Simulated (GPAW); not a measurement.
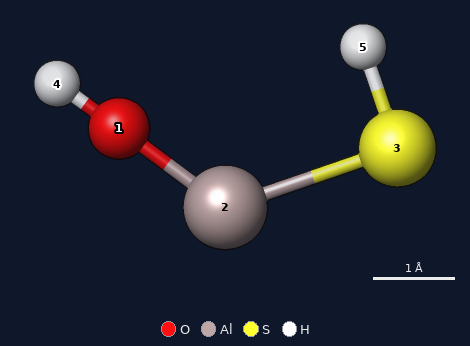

*The input geometry (ball-and-stick view, seen on its broad side; atoms are numbered from 1 in the order of the input). Sticks mark near contacts.*

Bond lengths as drawn: Al–O 1.64 Å, Al–S 2.26 Å, H–O 0.95 Å and H–S 1.33 Å.

## Atomisation calculation, with input and output: AlH2SO

AlH2SO, multiplicity 2, computed with LDA (PW92)/plane waves, UKS, scalar-relativistic datasets (GPAW 26.7.0).

The geometry comes from this level: GFN2-xTB.

### What the program printed
```
LDA                                 17.997 eV
```

This output came from the following input.

### The input (calc.py)
```python
from ase import Atoms
from gpaw import GPAW, PW

# Set up the molecule
system = Atoms(['O', 'Al', 'S', 'H', 'H'],
    positions=[[ -1.125990,  -0.847940,  -0.019370],
               [  0.505820,  -0.896390,  -0.221260],
               [  1.867490,   0.899700,  -0.054240],
               [ -2.067240,  -0.833340,   0.104790],
               [  0.819910,   1.677960,   0.190080]])
system.center(vacuum=4.5)
system.set_initial_magnetic_moments([0.333333, 0.333333, 0.333333, 0.0, 0.0])

# DFT calculator
calc = GPAW(mode=PW(300),
            xc='LDA',
            symmetry='off',
            maxiter=100,
            occupations={'name': 'fermi-dirac', 'width': 0.01, 'fixmagmom': True},
            txt='AlH2OS.txt')
system.calc = calc

e = system.get_potential_energy()
e_mol = {'LDA': e}

# Free atoms in the same box, Hund's rule
e_atom = {}
for symbol in sorted(set(system.symbols)):
    atom = Atoms(symbol, cell=system.cell, pbc=system.pbc)
    atom.center()
    atom.calc = GPAW(mode={'name': 'pw', 'ecut': 300},
                     xc='LDA',
                     maxiter=150,
                     symmetry='off',
                     hund=True,
                     txt=f'{symbol}_atom.txt')
    e = atom.get_potential_energy()
    e_atom[symbol] = {'LDA': e}

atomisation = {xc: sum(e_atom[x][xc] for x in system.symbols) - e_mol[xc] for xc in e_mol}
for xc, de in atomisation.items():
    print(f'{xc:32} {de:9.3f} eV')
```

Command:
```bash
python3 -u calc.py | tee calc.out
```

### Key numbers

```json
{"quantity": "outcome", "value": "converged"}
{"quantity": "energy relative to the program's reference atoms", "value": "−15.2925 eV"}
{"quantity": "atomisation energy", "value": "17.997 eV"}
{"quantity": "dipole moment", "value": "2.05 D"}
{"quantity": "hardware", "value": "1 thread of Arm Neoverse V1, 24 GiB of memory available, shared host"}
{"quantity": "wall time", "value": "32 s"}
{"quantity": "peak memory", "value": "0.52 GiB"}
```
